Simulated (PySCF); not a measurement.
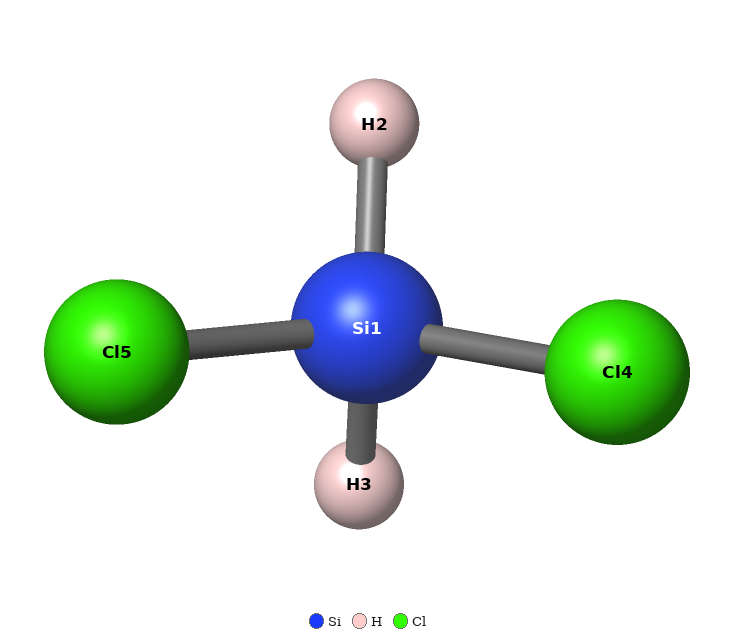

Numbered structure. Computed geometry: PBE0-D4/def2-TZVP optimisation. No frequency run is at hand to confirm it as a minimum.

Estimate the angles H2–Si1–H3, H2–Si1–Cl4, Cl4–Si1–Cl5.

| angle | degrees |
| --- | --- |
| H2–Si1–H3 | 112.8 |
| H2–Si1–Cl4 | 108.5 |
| Cl4–Si1–Cl5 | 110.1 |

Time and hardware: the PBE0-D4/def2-TZVP relaxation behind this (5 atoms in its input) needed 16 s of wall time on 4 threads of Arm Neoverse V2. The host was shared with other jobs, which can slow a run.
